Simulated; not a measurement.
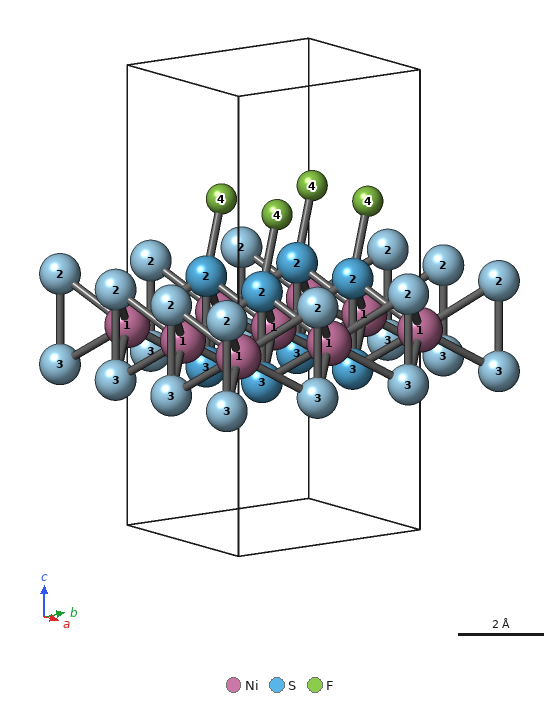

The starting structure (ball-and-stick view of the 2 × 2 repeat of the cell, with the vacuum cut short, seen slightly off an axis; neighbours outside the cell are drawn fainter; atoms are numbered from 1 in the order of the input). An atom can appear more than once, as a periodic image. Near neighbours in the periodic cell (some may lie outside the picture): Ni has 6 S at 2.28 Å; S has 1 F at 1.88 Å, 3 Ni at 2.28 Å and 1 S at 2.15 Å; S has 3 Ni at 2.28 Å and 1 S at 2.15 Å; F has 1 S at 1.88 Å.

# Run report: NiS$_{2}$F, geometry relaxation (part 1 of 3)

NiS$_{2}$F (slab, 4 atoms in the cell), computed with DFT PBE+D3(BJ), scalar-relativistic, plane waves, PAW, spin-polarised.

The input holds or restrains some coordinates. Forces given for the steps count only the free coordinates. Figures and captions count atoms from 1; the log counts them from 0 in places.

The program's output:
```
Engine: dft, x86_64-unknown-linux-gnu
Pseudopotentials: kind: paw
Pseudopotential: Ni, paw, valence charge 18, recommended cutoff 420 eV (normal), Ni.paw
Pseudopotential: S, paw, valence charge 6, recommended cutoff 420 eV (normal), S.paw
Pseudopotential: F, paw, valence charge 7, recommended cutoff 420 eV (normal), F.paw
Functional definition: PBE
  parameter kappa = 0.804
  parameter beta = 0.06672455060314922
  exchange = pbe_x(kappa = kappa, mu = beta*pi^2/3)
  correlation = pbe_c(beta = beta)
Crystal: 4 atoms, lattice volume = 185.790 Å³
Basis set: ecut = 420 eV, 3605 PW (Γ), exchange–correlation on 48×48×240 points (8 copies of the dense FFT grid, shifted against one another)
Bands: 23, of which v1, the nominal top of the filled ones, is band 19 counted from 1 (18 counted from 0)
Symmetry: 1 space group operations
k-points: 41 of 81 (time reversal used)
Non-local potential: Ni, projectors of the file, l = 0: 3, l = 1: 2, l = 2: 3, l = 3: 1
Non-local potential: S, projectors of the file, l = 0: 2, l = 1: 2, l = 2: 2
Non-local potential: F, projectors of the file, l = 0: 2, l = 1: 2, l = 2: 1
PAW form: soft (Blöchl's): semilocal exchange-correlation on the pseudo side does not see the compensation charge
PAW one-centre angular grid: Ni, 590 points (default); XC on 64 Gauss nodes
PAW one-centre angular grid: S, 110 points (default); XC on 64 Gauss nodes
PAW one-centre angular grid: F, 110 points (default); XC on 64 Gauss nodes
Initial density: superposition of atomic densities (neutral atoms: chi_scale 0, normalization atom)
Starting moments: Σ|m| = 1 μB on 1 of 4 sites
Initial wavefunctions: pseudopotential atomic-orbital guess
Functional: x = pbe(κ = 0.804, μ = 0.2195149727645171), c = pbe(β = 0.06672455060314922)
SCF iter   1: F=—  HF=-8448.905528 eV  |F-HF|=—  |Δ(HF+E_count)|=         —  Δρ=3.77e-2 (↑1.53e-2 ↓3.77e-2)  dr2=2.61e0  dr2_m=8.12e-1  M=0.157 μB ∫|m|=0.286 μB  β_m=0.36  ethr=3.10e-3  p=0.000 e·Å  D=6.17e-6 V/Å  ΔV_dip=-0.00 eV  dr2_dipole=3.44e-1  V_vac-E_F(+/−)=5.97/5.97 eV  ⟨swp⟩=8.6  Hψ=10854  notcnv=0
Mixer restart at iter 1: flushing history
efield: sawtooth ramp at fractional position 0.8180 (placed from the atoms, in the widest stretch of the axis that holds none; the zero of the levels goes with the place), width 0.0400; the density the first Hamiltonian is built on has a dipole p = 0.000 e·Å; the dipole correction subtracts the counter field D = 6.17e-6 V/Å, which shifts the + side's vacuum level by -0.00 eV against the − side's; the planar-averaged density in the ramp window peaks in size at 6.0e-6 e/Å³
preconditioner: auto → LDOS  [metal: Δε(μ)=0.010 eV  Ē_g=8.431 eV  σ=0.100 eV  W_gap=0.06  n_scr=16 (ndim 8)  ℏωp=14.2 eV  f_vac=0.631  D(μ)=2.52/eV (n_scr^D=8)]
spin=Collinear: LDOS preconditioning applied to the charge; magnetization (m = ρ↑ − ρ↓) channel mixes plain (no charge-response kernel on spin).
SCF iter   2: F=—  HF=-8450.245933 eV  |F-HF|=—  |Δ(HF+E_count)|=    1.34e0  Δρ=2.33e-2 (↑1.20e-2 ↓2.33e-2)  dr2=1.05e0  dr2_m=3.82e-1  M=0.162 μB ∫|m|=0.263 μB  β_m=0.53  ethr=3.10e-3  p=-0.059 e·Å  D=-5.73e-2 V/Å  ΔV_dip=1.01 eV  dr2_dipole=1.70e-1  V_vac-E_F(+/−)=6.57/5.56 eV  ⟨swp⟩=2.0  Hψ=3656  notcnv=0  defer=8
density mixer auto → msr1: a metal under ldos (density of states about μ 1.29 of a free-electron gas's, 16 screened modes)
SCF iter   3: F=—  HF=-8451.545876 eV  |F-HF|=—  |Δ(HF+E_count)|=    1.30e0  Δρ=4.69e-3 (↑4.69e-3 ↓4.12e-3)  dr2=4.13e-2  dr2_m=2.62e-2  M=0.136 μB ∫|m|=0.182 μB  β_m=0.68  ethr=2.85e-3  p=-0.192 e·Å  D=-1.87e-1 V/Å  ΔV_dip=3.30 eV  dr2_dipole=5.69e-3  V_vac-E_F(+/−)=8.42/5.12 eV  ⟨swp⟩=3.2  Hψ=3565  notcnv=0  defer=8
SCF iter   4: F=—  HF=-8451.633713 eV  |F-HF|=—  |Δ(HF+E_count)|=         —  Δρ=2.21e-3 (↑1.63e-3 ↓2.21e-3)  dr2=3.78e-3  dr2_m=4.55e-3  M=0.082 μB ∫|m|=0.103 μB  β_m=0.68  ethr=1.12e-4  p=-0.234 e·Å  D=-2.28e-1 V/Å  ΔV_dip=4.02 eV  dr2_dipole=8.89e-6  V_vac-E_F(+/−)=9.12/5.10 eV  ⟨swp⟩=2.1  Hψ=4005  notcnv=0  defer=12
SCF iter   5: F=—  HF=-8451.635087 eV  |F-HF|=—  |Δ(HF+E_count)|=   1.37e-3  Δρ=1.35e-3 (↑6.74e-4 ↓1.35e-3)  dr2=1.79e-3  dr2_m=1.26e-3  M=0.064 μB ∫|m|=0.077 μB  β_m=0.84  ethr=1.02e-5  p=-0.236 e·Å  D=-2.30e-1 V/Å  ΔV_dip=4.05 eV  dr2_dipole=6.87e-5  V_vac-E_F(+/−)=9.18/5.12 eV  ⟨swp⟩=2.2  Hψ=3218  notcnv=0  defer=12
SCF iter   6: F=—  HF=-8451.636089 eV  |F-HF|=—  |Δ(HF+E_count)|=   1.00e-3  Δρ=9.38e-4 (↑9.38e-4 ↓6.46e-4)  dr2=1.36e-3  dr2_m=5.71e-4  M=0.047 μB ∫|m|=0.055 μB  β_m=0.86  ethr=4.83e-6  p=-0.234 e·Å  D=-2.28e-1 V/Å  ΔV_dip=4.02 eV  dr2_dipole=4.88e-6  V_vac-E_F(+/−)=9.15/5.13 eV  ⟨swp⟩=2.0  Hψ=3449  notcnv=0  defer=12
SCF iter   7: F=—  HF=-8451.635728 eV  |F-HF|=—  |Δ(HF+E_count)|=   3.61e-4  Δρ=4.56e-4 (↑2.77e-4 ↓4.56e-4)  dr2=1.49e-4  dr2_m=2.10e-4  M=0.028 μB ∫|m|=0.033 μB  β_m=0.93  ethr=3.67e-6  p=-0.234 e·Å  D=-2.28e-1 V/Å  ΔV_dip=4.02 eV  dr2_dipole=9.12e-6  V_vac-E_F(+/−)=9.14/5.12 eV  ⟨swp⟩=2.0  Hψ=3099  notcnv=0  defer=12
SCF iter   8: F=—  HF=-8451.635804 eV  |F-HF|=—  |Δ(HF+E_count)|=   7.69e-5  Δρ=2.62e-4 (↑2.62e-4 ↓1.58e-4)  dr2=3.02e-4  dr2_m=2.44e-5  M=0.008 μB ∫|m|=0.009 μB  β_m=0.79  ethr=4.03e-7  p=-0.233 e·Å  D=-2.27e-1 V/Å  ΔV_dip=4.00 eV  dr2_dipole=2.28e-5  V_vac-E_F(+/−)=9.14/5.14 eV  ⟨swp⟩=3.2  Hψ=4502  notcnv=0  defer=12
SCF iter   9: F=—  HF=-8451.635763 eV  |F-HF|=—  |Δ(HF+E_count)|=   4.16e-5  Δρ=1.11e-4 (↑1.11e-4 ↓4.79e-5)  dr2=2.11e-5  dr2_m=4.61e-6  M=0.000 μB ∫|m|=0.001 μB  β_m=0.73  ethr=4.03e-7  p=-0.233 e·Å  D=-2.27e-1 V/Å  ΔV_dip=4.01 eV  dr2_dipole=1.87e-7  V_vac-E_F(+/−)=9.14/5.13 eV  ⟨swp⟩=2.0  Hψ=2948  notcnv=0  defer=12
SCF iter  10: F=—  HF=-8451.635757 eV  |F-HF|=—  |Δ(HF+E_count)|=   5.40e-6  Δρ=1.72e-5 (↑1.72e-5 ↓1.45e-5)  dr2=7.20e-7  dr2_m=2.85e-7  M=-0.001 μB ∫|m|=0.001 μB  β_m=0.78  ethr=5.69e-8  p=-0.233 e·Å  D=-2.27e-1 V/Å  ΔV_dip=4.01 eV  dr2_dipole=1.85e-7  V_vac-E_F(+/−)=9.14/5.13 eV  ⟨swp⟩=2.1  Hψ=2955  notcnv=0  defer=12
SCF iter  11: F=—  HF=-8451.635764 eV  |F-HF|=—  |Δ(HF+E_count)|=   6.26e-6  Δρ=6.63e-6 (↑6.63e-6 ↓5.67e-6)  dr2=8.34e-8  dr2_m=3.84e-8  M=-0.000 μB ∫|m|=0.000 μB  β_m=0.80  ethr=1.95e-9  p=-0.233 e·Å  D=-2.27e-1 V/Å  ΔV_dip=4.01 eV  dr2_dipole=8.30e-10  V_vac-E_F(+/−)=9.14/5.13 eV  ⟨swp⟩=2.0  Hψ=3126  notcnv=0  defer=12
SCF iter  12: F=-8451.635766 eV  HF=-8451.635765 eV  |F-HF|=1.07e-7  |Δ(HF+E_count)|=   1.69e-6  Δρ=1.02e-6 (↑1.02e-6 ↓9.64e-7)  dr2=7.66e-9  dr2_m=4.48e-10  M=-0.000 μB ∫|m|=0.000 μB  ethr=2.25e-10  p=-0.233 e·Å  D=-2.27e-1 V/Å  ΔV_dip=4.01 eV  dr2_dipole=1.53e-9  V_vac-E_F(+/−)=9.14/5.13 eV  ⟨swp⟩=11.1  Hψ=17428  notcnv=0
WARN: the starting moments were not kept: the SCF closed with an absolute magnetisation of 5.8e-5 μB, where they sum to 1 μB in size (1 site). That is at most 0.1 of that sum. Measured as dr2_m measures the in/out step, that magnetisation stands 1.9e-9 eV from none, at or under the dr2_threshold of 1.6e-5 eV: it is no larger than a step whose dr2_m would equal this threshold. The system may hold no moment; this SCF shows only that its start led to no more than that. To try another start: raise the starting moments (crystal.atoms[].spin, magnetization.per_species, magnetization.initial_magnetization, or on a non-collinear deck that types none of these the spinor_matrix: blocks that start its atoms; where the total moment is fixed, keep their sum and leave initial_magnetization as it is; typed ones take the place of any that the run laid by itself, positive ones on a crystal's lanthanoids without a Hubbard term where scf.initial_density.shell_occupations: [] is typed) or, if the notice of its spin-set hold's release reads "site moments contracting" or "site moments show no strong build", lengthen the hold (scf.mixing.spin_hold: { on: { confirm: 4 } }). Each may lead to a state that holds a moment. A second SCF, from the converged charge density, with the starting moments and any scf.initial_density.shell_occupations laid on it anew, would have followed, and was not run: the deck does not ask for one (magnetization.retry_lost_moments is false, the default). To let it run, set magnetization.retry_lost_moments: true and run the deck again, where that key's refused combinations let it; where memory then withholds it, that run's warning says so.
SCF 1 converged in 12 iterations: F = -8451.635766 eV  dr2 = 7.66e-9
  greatest PAW one-centre occupation: 1.001 electrons in one spin orbital (limit 2), on the Ni atom at site 0 (counted from 0), in its partial waves of l = 1
relax step   1: F+E_penalty+E_count = -8451.63576552 eV  Δ(F+E_penalty+E_count) = +0.000e0 eV  max|allowed force component| = 2.977e0 eV/Å  Δτ_max = 0.0000 Å  (12 SCF iters, dr2 threshold 1.56e-5 eV, accepted)
Initial density: handed on by an earlier stage of this run
Starting moments: Σ|m| = 1 μB on 1 of 4 sites; this step starts from the density that it was given
Initial wavefunctions: those handed on with the density
iter 1 solved again at ethr=3.03e-4 eV; its pass at ethr=3.10e-3 eV (dr2=1.12e-1 eV) is discarded
SCF iter   1: F=—  HF=-8451.792939 eV  |F-HF|=—  |Δ(HF+E_count)|=         —  Δρ=1.95e-3 (↑1.95e-3 ↓1.88e-3)  dr2=1.11e-1  dr2_m=6.87e-4  M=0.000 μB ∫|m|=0.003 μB  β_m=0.30  ethr=3.03e-4  p=-0.233 e·Å  D=-2.27e-1 V/Å  ΔV_dip=4.01 eV  dr2_dipole=3.48e-2  V_vac-E_F(+/−)=9.13/5.12 eV  ⟨swp⟩=1.0  Hψ=6920  notcnv=0  defer=12
efield: sawtooth ramp at fractional position 0.8180 (handed on by an earlier solve), width 0.0400; the density the first Hamiltonian is built on has a dipole p = -0.233 e·Å; the dipole correction subtracts the counter field D = -2.27e-1 V/Å, which shifts the + side's vacuum level by +4.01 eV against the − side's; the planar-averaged density in the ramp window peaks in size at 1.5e-5 e/Å³
preconditioner: auto → LDOS  [metal: Δε(μ)=0.035 eV  Ē_g=9.562 eV  σ=0.100 eV  W_gap=0.20  n_scr=16 (ndim 8)  ℏωp=14.7 eV  f_vac=0.637  D(μ)=2.55/eV (n_scr^D=8)]
spin=Collinear: LDOS preconditioning applied to the charge; magnetization (m = ρ↑ − ρ↓) channel mixes plain (no charge-response kernel on spin).
SCF iter   2: F=—  HF=-8451.784427 eV  |F-HF|=—  |Δ(HF+E_count)|=   8.51e-3  Δρ=1.45e-3 (↑1.45e-3 ↓1.41e-3)  dr2=5.14e-2  dr2_m=3.71e-4  M=0.000 μB ∫|m|=0.002 μB  β_m=0.59  ethr=2.99e-4  p=-0.225 e·Å  D=-2.19e-1 V/Å  ΔV_dip=3.86 eV  dr2_dipole=1.57e-2  V_vac-E_F(+/−)=9.03/5.17 eV  ⟨swp⟩=1.6  Hψ=1934  notcnv=0  defer=12
density mixer auto → msr1: a metal under ldos (density of states about μ 1.18 of a free-electron gas's, 16 screened modes)
SCF iter   3: F=—  HF=-8451.776395 eV  |F-HF|=—  |Δ(HF+E_count)|=   8.03e-3  Δρ=4.18e-4 (↑4.18e-4 ↓3.98e-4)  dr2=1.55e-3  dr2_m=6.83e-6  M=0.000 μB ∫|m|=0.001 μB  β_m=0.66  ethr=1.39e-4  p=-0.208 e·Å  D=-2.02e-1 V/Å  ΔV_dip=3.57 eV  dr2_dipole=4.42e-4  V_vac-E_F(+/−)=8.82/5.25 eV  ⟨swp⟩=1.0  Hψ=1900  notcnv=0  defer=12
SCF iter   4: F=—  HF=-8451.777755 eV  |F-HF|=—  |Δ(HF+E_count)|=   1.36e-3  Δρ=1.50e-4 (↑1.48e-4 ↓1.50e-4)  dr2=1.46e-4  dr2_m=2.08e-7  M=0.000 μB ∫|m|=0.000 μB  β_m=0.69  ethr=4.19e-6  p=-0.203 e·Å  D=-1.98e-1 V/Å  ΔV_dip=3.49 eV  dr2_dipole=5.61e-8  V_vac-E_F(+/−)=8.75/5.26 eV  ⟨swp⟩=2.0  Hψ=3612  notcnv=0  defer=12
SCF iter   5: F=—  HF=-8451.778101 eV  |F-HF|=—  |Δ(HF+E_count)|=   3.46e-4  Δρ=3.17e-5 (↑3.17e-5 ↓3.14e-5)  dr2=4.14e-6  dr2_m=1.30e-7  M=0.000 μB ∫|m|=0.000 μB  β_m=0.70  ethr=3.96e-7  p=-0.202 e·Å  D=-1.97e-1 V/Å  ΔV_dip=3.47 eV  dr2_dipole=3.00e-10  V_vac-E_F(+/−)=8.73/5.26 eV  ⟨swp⟩=2.0  Hψ=3176  notcnv=0  defer=12
SCF iter   6: F=-8451.778130 eV  HF=-8451.778132 eV  |F-HF|=2.29e-6  |Δ(HF+E_count)|=   3.12e-5  Δρ=2.55e-5 (↑2.55e-5 ↓2.43e-5)  dr2=3.98e-6  dr2_m=9.30e-9  M=0.000 μB ∫|m|=0.000 μB  ethr=1.12e-8  p=-0.202 e·Å  D=-1.97e-1 V/Å  ΔV_dip=3.47 eV  dr2_dipole=1.17e-7  V_vac-E_F(+/−)=8.73/5.26 eV  ⟨swp⟩=17.6  Hψ=19215  notcnv=0
the starting moments were not kept: the SCF closed with an absolute magnetisation of 1.3e-4 μB, where they sum to 1 μB in size (1 site). That is at most 0.1 of that sum. Measured as dr2_m measures the in/out step, that magnetisation stands 2.2e-8 eV from none, at or under the dr2_threshold of 1.0e-4 eV: it is no larger than a step whose dr2_m would equal this threshold.
SCF 2 converged in 6 iterations: F = -8451.778130 eV  dr2 = 3.98e-6
[... from here on the iterations of each SCF are left out, up to the last one ...]
relax step   2: F+E_penalty+E_count = -8451.77812985 eV  Δ(F+E_penalty+E_count) = -1.424e-1 eV  max|allowed force component| = 2.257e0 eV/Å  Δτ_max = 0.0457 Å  (6 SCF iters, dr2 threshold 1.00e-4 eV, accepted)
efield: sawtooth ramp at fractional position 0.8180 (handed on by an earlier solve), width 0.0400; the density the first Hamiltonian is built on has a dipole p = -0.202 e·Å; the dipole correction subtracts the counter field D = -1.97e-1 V/Å, which shifts the + side's vacuum level by +3.47 eV against the − side's; the planar-averaged density in the ramp window peaks in size at 1.6e-5 e/Å³
preconditioner: auto → LDOS  [metal: Δε(μ)=0.020 eV  Ē_g=9.927 eV  σ=0.100 eV  W_gap=0.11  n_scr=16 (ndim 8)  ℏωp=14.7 eV  f_vac=0.636  D(μ)=2.95/eV (n_scr^D=8)]
spin=Collinear: LDOS preconditioning applied to the charge; magnetization (m = ρ↑ − ρ↓) channel mixes plain (no charge-response kernel on spin).
density mixer auto → msr1: a metal under ldos (density of states about μ 1.28 of a free-electron gas's, 16 screened modes)
the starting moments were not kept: the SCF closed with an absolute magnetisation of 6.6e-5 μB, where they sum to 1 μB in size (1 site). That is at most 0.1 of that sum. Measured as dr2_m measures the in/out step, that magnetisation stands 6.2e-9 eV from none, at or under the dr2_threshold of 1.0e-4 eV: it is no larger than a step whose dr2_m would equal this threshold.
SCF 3 converged in 6 iterations: F = -8451.959306 eV  dr2 = 3.08e-5
relax step   3: F+E_penalty+E_count = -8451.95930561 eV  Δ(F+E_penalty+E_count) = -1.812e-1 eV  max|allowed force component| = 1.073e0 eV/Å  Δτ_max = 0.1949 Å  (6 SCF iters, dr2 threshold 1.00e-4 eV, accepted)
efield: sawtooth ramp at fractional position 0.8180 (handed on by an earlier solve), width 0.0400; the density the first Hamiltonian is built on has a dipole p = -0.084 e·Å; the dipole correction subtracts the counter field D = -8.15e-2 V/Å, which shifts the + side's vacuum level by +1.44 eV against the − side's; the planar-averaged density in the ramp window peaks in size at 1.5e-5 e/Å³
preconditioner: auto → LDOS  [metal: Δε(μ)=0.021 eV  Ē_g=10.040 eV  σ=0.100 eV  W_gap=0.12  n_scr=16 (ndim 8)  ℏωp=14.7 eV  f_vac=0.637  D(μ)=2.49/eV (n_scr^D=8)]
spin=Collinear: LDOS preconditioning applied to the charge; magnetization (m = ρ↑ − ρ↓) channel mixes plain (no charge-response kernel on spin).
density mixer auto → msr1: a metal under ldos (density of states about μ 1.28 of a free-electron gas's, 16 screened modes)
the starting moments were not kept: the SCF closed with an absolute magnetisation of 2.4e-4 μB, where they sum to 1 μB in size (1 site). That is at most 0.1 of that sum. Measured as dr2_m measures the in/out step, that magnetisation stands 7.2e-8 eV from none, at or under the dr2_threshold of 1.0e-4 eV: it is no larger than a step whose dr2_m would equal this threshold.
SCF 4 converged in 6 iterations: F = -8451.985160 eV  dr2 = 8.63e-7
relax step   4: F+E_penalty+E_count = -8451.98516007 eV  Δ(F+E_penalty+E_count) = -2.585e-2 eV  max|allowed force component| = 2.005e-1 eV/Å  Δτ_max = 0.0411 Å  (6 SCF iters, dr2 threshold 1.00e-4 eV, accepted)
efield: sawtooth ramp at fractional position 0.8180 (handed on by an earlier solve), width 0.0400; the density the first Hamiltonian is built on has a dipole p = -0.109 e·Å; the dipole correction subtracts the counter field D = -1.06e-1 V/Å, which shifts the + side's vacuum level by +1.88 eV against the − side's; the planar-averaged density in the ramp window peaks in size at 1.4e-5 e/Å³
preconditioner: auto → LDOS  [metal: Δε(μ)=0.015 eV  Ē_g=9.896 eV  σ=0.100 eV  W_gap=0.08  n_scr=16 (ndim 8)  ℏωp=14.7 eV  f_vac=0.633  D(μ)=2.39/eV (n_scr^D=8)]
spin=Collinear: LDOS preconditioning applied to the charge; magnetization (m = ρ↑ − ρ↓) channel mixes plain (no charge-response kernel on spin).
density mixer auto → msr1: a metal under ldos (density of states about μ 1.29 of a free-electron gas's, 16 screened modes)
the starting moments were not kept: the SCF closed with an absolute magnetisation of 1.4e-5 μB, where they sum to 1 μB in size (1 site). That is at most 0.1 of that sum. Measured as dr2_m measures the in/out step, that magnetisation stands 3.4e-10 eV from none, at or under the dr2_threshold of 2.5e-6 eV: it is no larger than a step whose dr2_m would equal this threshold.
SCF 5 converged in 9 iterations: F = -8451.991804 eV  dr2 = 1.03e-9
relax step   5: F+E_penalty+E_count = -8451.99180395 eV  Δ(F+E_penalty+E_count) = -6.644e-3 eV  max|allowed force component| = 4.722e-2 eV/Å  Δτ_max = 0.0558 Å  (9 SCF iters, dr2 threshold 2.51e-6 eV, accepted)
```

The PBE+D3(BJ) relaxation behind this (4 atoms in its input) took 2.7 min of wall time on one thread of Intel Xeon Platinum 8488C (Sapphire Rapids). The command was `dft run input.yaml --threads 1 --pin off --max-ram 3072MiB --backend cpu --events-out ev --progress --plain --runs-dir out`. The host was shared, and the program was a development build.
